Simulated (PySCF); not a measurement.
NMR shielding calculation of C₃H₃F₃O

The run: NMR shielding calculation of C₃H₃F₃O. Method and program: GIAO WP04/6-311G** NMR shielding, non-relativistic, gas phase (PySCF 2.14.0).

The geometry comes from this level: GFN2-xTB. It belongs to a series of runs on one base structure; here: WP04/6-311G**; aux def2-qzvpp-jkfit. Figures and captions count atoms from 1; the log counts them from 0 in places.

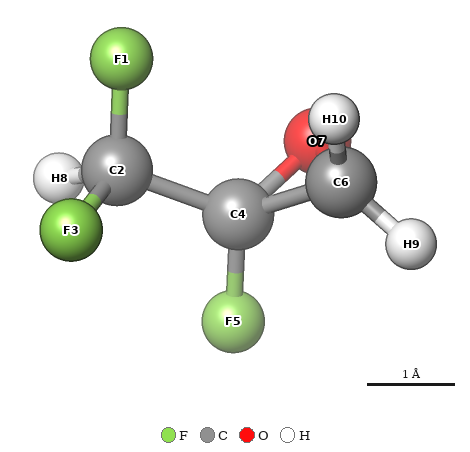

Fig. 1: The structure as given in the input (ball-and-stick view, seen at a tilt; atoms are numbered from 1 in the order of the input). Bond lengths as drawn: C–C 1.46 to 1.52 Å, C–F 1.35 to 1.36 Å, C–H 1.08 to 1.10 Å and C–O 1.36 to 1.41 Å.

The input
```
{"job": {"kind": "nmr", "xc": "WP04", "basis": "6-311G**", "pop": false, "scf": {"aux": "def2-qzvpp-jkfit"}}, "charge": 0, "multiplicity": 1}
F      1.213424    -1.401561    -0.490639
C      1.249468    -0.113333    -0.104008
F      1.716692    -0.098366     1.164045
C     -0.150884     0.484243    -0.150135
F     -0.100602     1.825608     0.064457
C     -1.364156    -0.239064     0.224068
O     -1.021486     0.072896    -1.112546
H      1.956303     0.436171    -0.744435
H     -2.193330     0.323843     0.633198
H     -1.296546    -1.285782     0.493468
```

The first line tells a small driver script what to run in PySCF; the rest is the geometry in Å.

Hardware: 1 CPU thread, shared host.

Command:
```bash
OMP_NUM_THREADS=1 python <driver script> task.json out
```

What the program printed
```
final grid: 95760 points
cycle   1  E = -499.8732042550  dE =  1.293e+00  |g| = 1.507e+00  |ddm| = 2.674e+00
cycle   2  E = -499.0702214404  dE =  8.030e-01  |g| = 2.677e+00  |ddm| = 2.273e+00
cycle   3  E = -500.1917621610  dE = -1.122e+00  |g| = 2.427e-01  |ddm| = 1.624e+00
cycle   4  E = -500.2001088255  dE = -8.347e-03  |g| = 1.408e-01  |ddm| = 2.202e-01
cycle   5  E = -500.2029533091  dE = -2.844e-03  |g| = 4.175e-02  |ddm| = 9.002e-02
cycle   6  E = -500.2032765207  dE = -3.232e-04  |g| = 6.503e-03  |ddm| = 3.016e-02
cycle   7  E = -500.2032839239  dE = -7.403e-06  |g| = 1.917e-03  |ddm| = 5.015e-03
cycle   8  E = -500.2032846954  dE = -7.715e-07  |g| = 3.842e-04  |ddm| = 1.401e-03
cycle   9  E = -500.2032847249  dE = -2.945e-08  |g| = 9.428e-05  |ddm| = 3.291e-04
cycle  10  E = -500.2032847264  dE = -1.580e-09  |g| = 3.256e-05  |ddm| = 7.561e-05
cycle  11  E = -500.2032847266  dE = -1.912e-10  |g| = 1.015e-05  |ddm| = 2.320e-05
converged SCF energy = -500.2032847266

GIAO shielding tensors (ppm)
atom      isotropic    diamagn.    paramagn.     s11        s22        s33       span
  0 F      320.867     473.900    -153.032    216.981    359.295    386.326    169.346
  1 C       61.999     244.301    -182.302     45.158     62.678     78.161     33.003
  2 F      321.724     472.421    -150.696    214.914    361.384    388.875    173.960
  3 C       83.789     253.230    -169.441     32.336     72.111    146.922    114.586
  4 F      348.258     474.255    -125.997    269.886    340.820    434.069    164.183
  5 C      131.946     255.505    -123.558     86.390    140.109    169.340     82.949
  6 O      253.178     395.782    -142.604     97.143    289.478    372.915    275.772
  7 H       25.960      27.250      -1.290     24.272     24.872     28.735      4.464
  8 H       29.353      30.242      -0.889     24.717     27.542     35.800     11.083
  9 H       29.484      31.146      -1.663     24.725     28.352     35.373     10.648
```

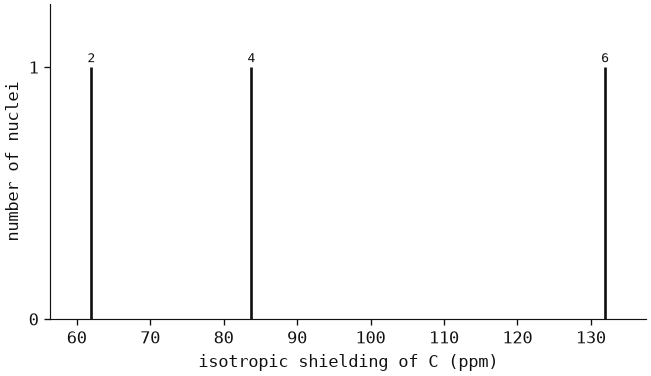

Fig. 2: Isotropic shieldings of the carbon nuclei in this fixed geometry, labelled by atom number; shielding grows to the right, so chemical shift grows to the left. The least shielded is C2 (62.0 ppm), the most shielded C6 (131.9 ppm).

Key numbers

- outcome: converged
- total energy: −500.203285 hartree
- HOMO: −10.17 eV
- LUMO: −0.59 eV
- dipole moment: 0.79 D
- isotropic shielding, F: 320.9 to 348.3 ppm
- isotropic shielding, C: 62.0 to 131.9 ppm
- isotropic shielding, O: 253.2 ppm
- isotropic shielding, H: 26.0 to 29.5 ppm
- wall time: 18 s
- peak memory: 0.61 GiB

Notes

Settings chosen away from the usual ones: WP04/6-311G**; aux def2-qzvpp-jkfit.

Hardware used: one thread of Arm Neoverse N1. The machine was shared with other jobs.
